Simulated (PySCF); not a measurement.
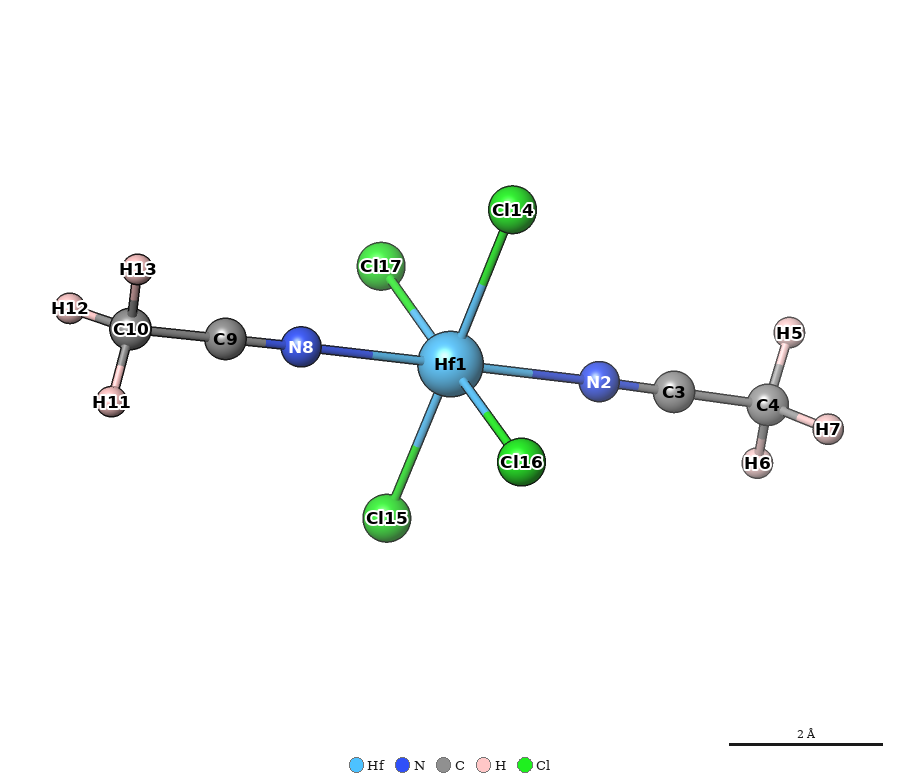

Orthographic view. Distant atoms are faded towards the background colour. The species is neutral and a spin singlet. The computed structure is the end point of a PBE0-D3(BJ)/def2-SVP optimisation. No frequency run is at hand to confirm it as a minimum.

Write the connection table.

Hf1: N2, N8, Cl14, Cl15, Cl16, Cl17
N2: Hf1, C3
C3: N2, C4
C4: C3, H5, H6, H7
N8: Hf1, C9
C9: N8, C10
C10: C9, H11, H12, H13
Cl14: Hf1
Cl15: Hf1
Cl16: Hf1
Cl17: Hf1
(terminal hydrogens appear only as neighbours)

Timing: the PBE0-D3(BJ)/def2-SVP geometry optimisation behind this (17 atoms in its input) took 17 min of wall time on one thread of Intel Xeon at 2.5 GHz, with a peak memory of 1.5 GiB. The host was shared with other jobs.
